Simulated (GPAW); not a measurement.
# Ballistic transport through an Ir chain with a Pd atom on top of one atom, from relaxation to T(E)

How well does an Ir chain with a Pd atom on top of one atom conduct once its atoms have relaxed, and how much do cheaper levels lose?

Main program and level: GPAW 26.7.0; GPAW LCAO, PAW setups; relaxation of the junction within the symmetry of its start, lead ends held, in the first sound run; inputs show where later runs differ.

**1. The structure**

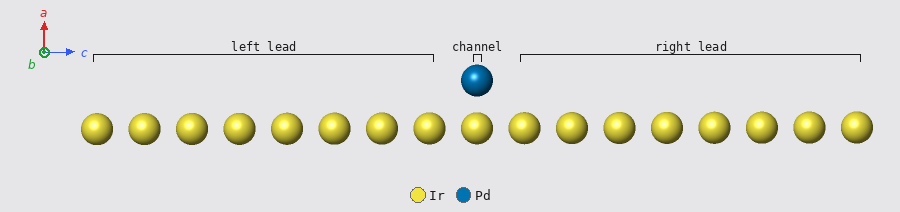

The cell as given, from the side, with the c axis across the page (iridium yellow, palladium blue).

The cell holds 18 atoms: 17 Ir and 1 Pd. Cell: a = 9.000 Å, b = 9.000 Å, c = 39.100 Å, α = 90.0°, β = 90.0°, γ = 90.0°. Regions: left lead, 8 atoms (8 Ir); channel, 2 atoms (1 Ir and 1 Pd); right lead, 8 atoms (8 Ir). Vacuum lies along a and b. The structure is stacked along c, and the current runs across the ab planes.

**2. Relaxation**

Transmission follows bond lengths closely, so the atoms between the held lead ends are relaxed first, within whatever symmetry the start has.

Contents of run.py:

```python
import json
from ase import Atoms
from ase.constraints import FixAtoms
from ase.optimize import BFGS
from gpaw import GPAW, FermiDirac

device = Atoms(
    ['Ir', 'Ir', 'Ir', 'Ir', 'Ir', 'Ir', 'Ir', 'Ir', 'Ir', 'Pd', 'Ir', 'Ir', 'Ir', 'Ir', 'Ir', 'Ir', 'Ir', 'Ir'],
    positions=[
        [4.50000, 4.50000, 1.15000],
        [4.50000, 4.50000, 3.45000],
        [4.50000, 4.50000, 5.75000],
        [4.50000, 4.50000, 8.05000],
        [4.50000, 4.50000, 10.35000],
        [4.50000, 4.50000, 12.65000],
        [4.50000, 4.50000, 14.95000],
        [4.50000, 4.50000, 17.25000],
        [4.50000, 4.50000, 19.55000],
        [6.80000, 4.50000, 19.55000],
        [4.50000, 4.50000, 21.85000],
        [4.50000, 4.50000, 24.15000],
        [4.50000, 4.50000, 26.45000],
        [4.50000, 4.50000, 28.75000],
        [4.50000, 4.50000, 31.05000],
        [4.50000, 4.50000, 33.35000],
        [4.50000, 4.50000, 35.65000],
        [4.50000, 4.50000, 37.95000]],
    cell=[[9.0, 0.0, 0.0], [0.0, 9.0, 0.0], [0.0, 0.0, 39.1]],
    pbc=True)

device.set_constraint(FixAtoms([0, 1, 2, 3, 4, 5, 6, 11, 12, 13, 14, 15, 16, 17]))
device.calc = GPAW(mode='lcao', basis='dzp', xc='PBE', h=0.18,
                   kpts={'size': (1, 1, 2), 'gamma': True},
                   symmetry={'tolerance': 1e-3, 'extra_ids': [1, 1, 1, 1, 1, 1, 1, 0, 0, 0, 0, 1, 1, 1, 1, 1, 1, 1]},
                   occupations=FermiDirac(0.1), maxiter=250,
                   mixer=dict(beta=0.1, nmaxold=8, weight=100.0),
                   convergence=dict(density=0.0001), txt='relax.txt')
path = []
opt = BFGS(device, maxstep=0.15)
opt.attach(lambda: path.append((device.get_potential_energy(), device.positions.tolist(), device.get_forces().tolist())))
relaxed = bool(opt.run(fmax=0.05, steps=50))
json.dump(dict(relaxed=relaxed, path=path, positions=device.positions.tolist(), moments=device.get_magnetic_moments().tolist(),
               forces=device.get_forces(apply_constraint=False).tolist()), open('result.json', 'w'))
```

Started as:

```console
OMP_NUM_THREADS=1 OPENBLAS_NUM_THREADS=1 python run.py
```

The log of the run:

```text
Step          Energy          fmax
BFGS:    0      -83.080634        2.714462
BFGS:    1      -83.208282        1.569951
BFGS:    2      -83.282599        0.715746
BFGS:    3      -83.331557        0.925796
BFGS:    4      -83.496449        1.791574
BFGS:    5      -83.658500        2.067509
BFGS:    6      -83.766252        2.103234
BFGS:    7      -83.823992        2.034896
BFGS:    8      -83.959916        1.947458
BFGS:    9      -84.206462        1.580204
BFGS:   10      -84.263200        1.225979
BFGS:   11      -84.292600        0.906549
BFGS:   12      -84.347091        0.781860
BFGS:   13      -84.565267        1.260403
BFGS:   14      -84.474374        2.687699
BFGS:   15      -84.661810        0.495645
[...]
BFGS:   22      -84.695936        0.232844
BFGS:   23      -84.697875        0.189413
BFGS:   24      -84.700720        0.107732
BFGS:   25      -84.704675        0.193805
BFGS:   26      -84.714951        0.296609
BFGS:   27      -84.726015        0.294542
BFGS:   28      -84.729558        0.153796
BFGS:   29      -84.732193        0.031567
```

Run time: 77 min. Hardware: 1 thread of Arm Neoverse V2, shared host; peak memory 2 GiB.

Step by step (22 of 30):

```
step  energy less that of the first step (eV)  largest force (eV/Å)
   1                                   0.0000                2.7145
   2                                  -0.1236                1.5700
   4                                  -0.2333                0.9258
   5                                  -0.3835                1.7916
   7                                  -0.6419                2.1032
   8                                  -0.6965                2.0349
   9                                  -0.8320                1.9475
  11                                  -1.1313                1.2260
  12                                  -1.1590                0.9065
  13                                  -1.2142                0.7819
  15                                  -1.3688                2.6877
  16                                  -1.5510                0.4956
  18                                  -1.5732                0.1137
  19                                  -1.5739                0.1069
  20                                  -1.5745                0.2307
  22                                  -1.5823                0.1145
  23                                  -1.5889                0.2328
  24                                  -1.5908                0.1894
  26                                  -1.5983                0.1938
  27                                  -1.6103                0.2966
  29                                  -1.6276                0.1538
  30                                  -1.6303                0.0316
```

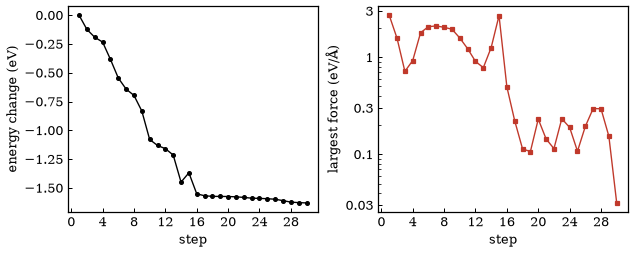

Energy and largest force along the relaxation.

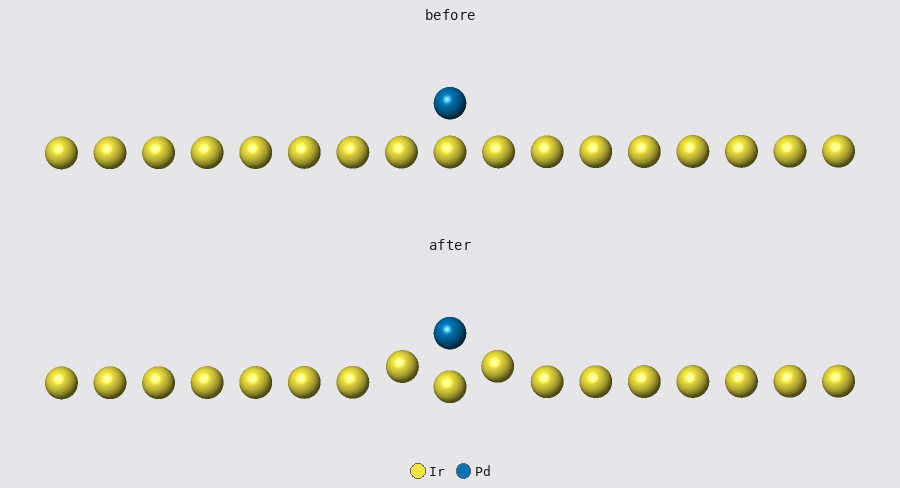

Before and after, at one scale.

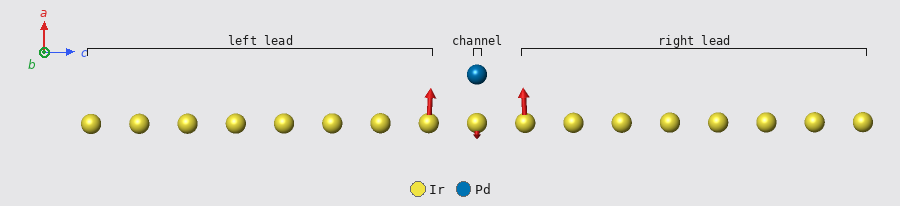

Displacements in the relaxation, exaggerated; the longest in the cell stands for 0.74 Å.

The atoms that moved most (Å):

```
atom      dx     dy      dz  length
 Ir8   0.735  0.000   0.044   0.737
Ir11   0.735  0.000  -0.044   0.737
 Ir9  -0.221  0.000   0.000   0.221
```

The relaxation lowered the energy of the cell by 1.63 eV (energies extrapolated to zero smearing; the optimiser's log prints free energies). The largest force left on a free atom is 0.032 eV/Å.

**3. GPAW, dzp**

Localised orbitals split the wire into layers that couple to their neighbours alone, which is what the Green's function method needs; double zeta with polarisation is the usual level for numbers.

This step: GPAW LCAO, PAW setups; Landauer transmission from Green's functions with principal layers (ASE), zero bias (GPAW 26.7.0).

Contents of run.py:

```python
import json
import numpy as np
from ase import Atoms
from ase.transport.calculators import TransportCalculator
from gpaw import GPAW, FermiDirac
from gpaw.lcao.tools import get_lcao_hamiltonian
from scipy.linalg import eigh

# The junction with lead layers at both ends, along the third cell vector
device = Atoms(
    ['Ir', 'Ir', 'Ir', 'Ir', 'Ir', 'Ir', 'Ir', 'Ir', 'Ir', 'Pd', 'Ir', 'Ir', 'Ir', 'Ir', 'Ir', 'Ir', 'Ir', 'Ir'],
    positions=[
        [4.50000, 4.50000, 1.15000],
        [4.50000, 4.50000, 3.45000],
        [4.50000, 4.50000, 5.75000],
        [4.50000, 4.50000, 8.05000],
        [4.50000, 4.50000, 10.35000],
        [4.50000, 4.50000, 12.65000],
        [4.50000, 4.50000, 14.95000],
        [5.23536, 4.50000, 17.29363],
        [4.27871, 4.50000, 19.55000],
        [6.80147, 4.50000, 19.55000],
        [5.23536, 4.50000, 21.80637],
        [4.50000, 4.50000, 24.15000],
        [4.50000, 4.50000, 26.45000],
        [4.50000, 4.50000, 28.75000],
        [4.50000, 4.50000, 31.05000],
        [4.50000, 4.50000, 33.35000],
        [4.50000, 4.50000, 35.65000],
        [4.50000, 4.50000, 37.95000]],
    cell=[[9.0, 0.0, 0.0], [0.0, 9.0, 0.0], [0.0, 0.0, 39.1]],
    pbc=True)

# One principal layer of the lead: the first 5 atoms of the device
lead = Atoms(
    ['Ir', 'Ir', 'Ir', 'Ir', 'Ir'],
    positions=[
        [4.50000, 4.50000, 1.15000],
        [4.50000, 4.50000, 3.45000],
        [4.50000, 4.50000, 5.75000],
        [4.50000, 4.50000, 8.05000],
        [4.50000, 4.50000, 10.35000]],
    cell=[[9.0, 0.0, 0.0], [0.0, 9.0, 0.0], [0.0, 0.0, 11.5]],
    pbc=True)

settings = dict(mode='lcao', basis='dzp', xc='PBE', h=0.2,
                occupations=FermiDirac(0.1), maxiter=250,
                mixer=dict(beta=0.1, nmaxold=8, weight=100.0),
                convergence=dict(density=0.0001))
energies = np.arange(-2, 2 + 1e-9, 0.025)
eta = 0.0001
n1, n2 = 1, 1
# k and -k transmit alike, so half of the mesh across the current serves
mesh = [(i, j) for i in range(n1) for j in range(n2) if (i, j) <= (-i % n1, -j % n2)]
weights = np.array([1 if (i, j) == (-i % n1, -j % n2) else 2 for i, j in mesh]) / (n1 * n2)

# [... helper functions left out ...]
fermi_lead = ground_state(lead, (1, 1, 10), 'lead.txt')
fermi_device = ground_state(device, (1, 1, 2), 'device.txt')
# [... loop over the mesh left out, but for ...]
        # Shift the lead onto the potential of the device's first layer
        shift = ((H[:, 0, 0] - H0[:, 0, 0]) / S0[0, 0]).real.mean()
# [...]
kT = 8.617333e-5 * 300
bias = [0.1, 0.2, 0.5, 1.0, 1.5, 2.0]
# [... integrals and printing left out ...]
```

The log of the run:

```text
basis functions: device 486, principal layer 135
Fermi level: lead -3.8817 eV, device -3.7461 eV; lead shifted by -0.0050 eV
largest coupling past the next layer 1.48e-06 eV, largest misfit of the first layer 0.056 eV
  E-E_F (eV)   T (one spin)  [channel counts left out]
    -2.000    9.3639e-01
    -1.975    9.3511e-01
    -1.950    9.3807e-01
    -1.925    9.4416e-01
    -1.900    9.5331e-01
    -1.875    9.4946e-01
    -1.850    9.7812e-01
    -1.825    9.9495e-01
    -1.800    1.0143e+00
    -1.775    1.0368e+00
    -1.750    1.0634e+00
    -1.725    1.0957e+00
    -1.700    1.1362e+00
    -1.675    1.1886e+00
    -1.650    1.2589e+00
    -1.625    1.3564e+00
[...]
1.825    1.2050e+00
     1.850    1.1184e+00
     1.875    9.9934e-01
     1.900    8.1514e-01
     1.925    3.9891e-01
     1.950    1.1083e-01
     1.975    2.8242e-01
     2.000    4.6824e-01
conductance at 300 K: 2.8865 G0 a cell; thermopower 14.34 uV/K
current from the zero-bias T(E) at 0.1 V: 22.223 uA
current from the zero-bias T(E) at 0.2 V: 43.722 uA
current from the zero-bias T(E) at 0.5 V: 108.12 uA
current from the zero-bias T(E) at 1.0 V: 221.48 uA
current from the zero-bias T(E) at 1.5 V: 308.61 uA
current from the zero-bias T(E) at 2.0 V: 387.12 uA
```

Run time: 4.3 min. Hardware: 1 thread; peak memory 1.5 GiB.

This step gave:

| Item | Value |
| --- | --- |
| conductance | 2.886 G₀ |
| largest coupling past the next principal layer | 1.48e-6 eV |
| largest misfit of the first principal layer | 0.05630 eV |
| shift that aligns the lead | -0.005017 eV |
| basis functions of the junction | 486 |
| basis functions of a principal layer | 135 |
| transmission at the Fermi level (one spin) | 2.939 |

One spin. Transmission, zone mean against energy, zero at the Fermi level:

```
energy (eV)  transmission, zone mean
     -2.000                    0.936
     -1.800                     1.01
     -1.600                     1.49
     -1.400                     2.15
     -1.200                     2.20
     -1.000                     2.60
     -0.800                     2.89
     -0.600                     2.84
     -0.400                     3.61
     -0.325                     4.00
     -0.200                     3.54
      0.000                     2.94
      0.200                     2.01
      0.350                     2.52
      0.400                     2.41
      0.600                     1.66
      0.800                     1.29
      1.000                     1.15
      1.200                     1.17
      1.400                     1.37
      1.575                     1.49
      1.600                     1.49
      1.800                     1.27
      2.000                    0.468
```

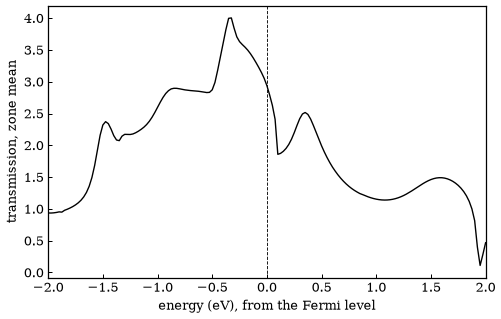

Transmission, zone mean, plotted against energy.

Not self-consistent under bias; the bias window is split evenly. The current through one cell, from the zero-bias transmission by bias:

```
bias (V)  current through one cell, from the zero-bias transmission (μA)
   0.100                                                            22.2
   0.200                                                            43.7
   0.500                                                             108
   1.000                                                             221
   1.500                                                             309
   2.000                                                             387
```

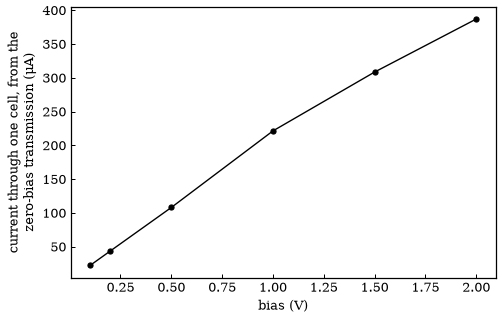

Current through one cell, from the zero-bias transmission against bias.

Transmission of the three most open eigenchannels against energy, zero at the Fermi level:

```
energy (eV)  channel 1  channel 2  channel 3
    -2.0000      0.622      0.262     0.0316
    -1.7500      0.561      0.349     0.0959
    -1.5000      0.979      0.714      0.467
    -1.2500      0.891      0.762      0.346
    -1.0000      0.963      0.786      0.459
    -0.7500      0.870      0.849      0.494
    -0.5000      0.997      0.984      0.394
    -0.2500      0.986      0.952      0.862
     0.0000      0.996      0.931      0.624
     0.2500      0.963      0.671      0.550
     0.5000      0.985      0.663      0.333
     0.7500      0.996      0.289     0.0673
     1.0000      0.966      0.180    0.00704
     1.2500      0.878      0.198      0.134
     1.5000      0.752      0.605      0.104
     1.7500      0.779      0.524     0.0655
     2.0000      0.468     9.0e-8     4.1e-8
```

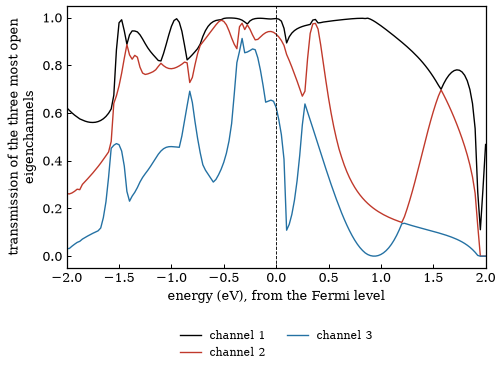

Transmission of the three most open eigenchannels, plotted against energy.

Couplings past the next layer reach 1.5e-6 eV, small enough to drop; the matrix elements of the cell's first layer differ from the bulk lead's by up to 0.056 eV. That layer keeps its own values in the calculation, and only beyond it is the lead taken as perfect. The Fermi levels of lead and junction count from different zeros of potential, one for each periodic cell; with both set to zero, the small remaining shift is what aligns them. Without spin-orbit coupling, which is large for these atoms, channel counts and T are those of the scalar-relativistic bands. By hand: G = 2.886 × 77.48 μS = 224 μS, a resistance of 4.47 kΩ; at 0.1 V a linear junction would pass 22.4 μA, and the integral over the bias window gives 22.2 μA.

**4. Single-zeta polarised basis**

The second zeta is dropped, the polarisation orbitals stay.

Edit run.py of step 3 so:

```diff
@@ -45,3 +45,3 @@
 
-settings = dict(mode='lcao', basis='dzp', xc='PBE', h=0.2,
+settings = dict(mode='lcao', basis='szp(dzp)', xc='PBE', h=0.2,
                 occupations=FermiDirac(0.1), maxiter=250,
```

The log of the run:

```text
basis functions: device 270, principal layer 75
Fermi level: lead -3.5970 eV, device -3.4888 eV; lead shifted by -0.0082 eV
largest coupling past the next layer 1.48e-06 eV, largest misfit of the first layer 0.065 eV
  E-E_F (eV)   T (one spin)  [channel counts left out]
    -2.000    9.5112e-01
    -1.975    9.5049e-01
    -1.950    9.5532e-01
    -1.925    9.6176e-01
    -1.900    9.6998e-01
    -1.875    9.8006e-01
    -1.850    9.9244e-01
    -1.825    1.0080e+00
    -1.800    1.0291e+00
    -1.775    1.0602e+00
    -1.750    1.1120e+00
    -1.725    1.2114e+00
    -1.700    1.4222e+00
    -1.675    1.8115e+00
    -1.650    2.1279e+00
    -1.625    2.0807e+00
[...]
1.825    1.3566e+00
     1.850    1.2891e+00
     1.875    1.2005e+00
     1.900    1.0748e+00
     1.925    8.6610e-01
     1.950    9.2658e-02
     1.975    2.9011e-01
     2.000    5.2850e-01
conductance at 300 K: 3.0034 G0 a cell; thermopower 13.77 uV/K
current from the zero-bias T(E) at 0.1 V: 23.107 uA
current from the zero-bias T(E) at 0.2 V: 45.325 uA
current from the zero-bias T(E) at 0.5 V: 109.96 uA
current from the zero-bias T(E) at 1.0 V: 226.69 uA
current from the zero-bias T(E) at 1.5 V: 316.73 uA
current from the zero-bias T(E) at 2.0 V: 396.13 uA
```

Run time: 2.3 min. Hardware: 1 thread; peak memory 1.4 GiB.

Numbers from this step:

- conductance: 3.003 G₀
- largest misfit of the first principal layer: 0.06476 eV
- shift that aligns the lead: -0.008157 eV
- basis functions of the junction: 270
- basis functions of a principal layer: 75
- transmission at the Fermi level (one spin): 3.065

One spin. The transmission, zone mean by energy, zero at the Fermi level:

```
energy (eV)  transmission, zone mean
     -2.000                    0.951
     -1.800                     1.03
     -1.650                     2.13
     -1.600                     1.94
     -1.400                     1.63
     -1.200                     2.18
     -1.000                     2.66
     -0.800                     2.95
     -0.600                     2.97
     -0.400                     4.05
     -0.375                     4.07
     -0.200                     3.61
      0.000                     3.07
      0.200                     1.93
      0.350                     2.41
      0.400                     2.33
      0.600                     1.59
      0.800                     1.26
      1.000                     1.17
      1.200                     1.24
      1.400                     1.49
      1.575                     1.62
      1.600                     1.61
      1.800                     1.41
      2.000                    0.528
```

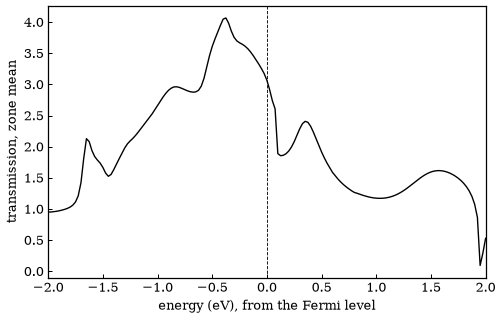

Transmission, zone mean against energy.

Not self-consistent under bias; the bias window is split evenly. Table of current through one cell, from the zero-bias transmission by bias:

```
bias (V)  current through one cell, from the zero-bias transmission (μA)
   0.100                                                            23.1
   0.200                                                            45.3
   0.500                                                             110
   1.000                                                             227
   1.500                                                             317
   2.000                                                             396
```

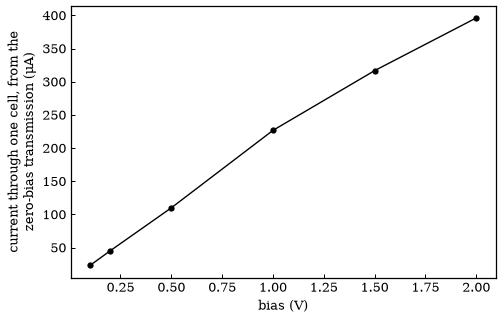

Current through one cell, from the zero-bias transmission, plotted against bias.

Transmission of the three most open eigenchannels against energy, zero at the Fermi level:

```
energy (eV)  channel 1  channel 2  channel 3
    -2.0000      0.635      0.277     0.0360
    -1.7500      0.596      0.397     0.0679
    -1.5000      0.842      0.493      0.291
    -1.2500      0.861      0.788      0.372
    -1.0000      0.975      0.785      0.550
    -0.7500      0.875      0.836      0.538
    -0.5000      0.998      0.956      0.635
    -0.2500      0.983      0.921      0.907
     0.0000      0.996      0.934      0.718
     0.2500      0.969      0.579      0.523
     0.5000      0.986      0.674      0.246
     0.7500      0.993      0.289     0.0372
     1.0000      0.972      0.183     0.0176
     1.2500      0.889      0.265      0.140
     1.5000      0.757      0.722      0.114
     1.7500      0.879      0.530     0.0840
     2.0000      0.528     1.2e-7     2.4e-8
```

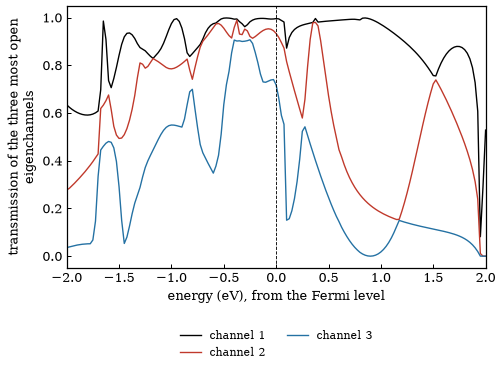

Transmission of the three most open eigenchannels against energy.

The conductance, 3.00 G₀, lies 4.0 % above that of the dzp run.

(Part 1 of 2 ends here.)

[Logs are printed without paths, hosts, clocks, repeated set-up lines and the standing remarks that a program may print on its own settings, such as how far it seeks lower states.]

[Hosts, paths, dates, database ids (printed as entryN), source tags and the programs' standing remarks are cut or masked in the printed files.]
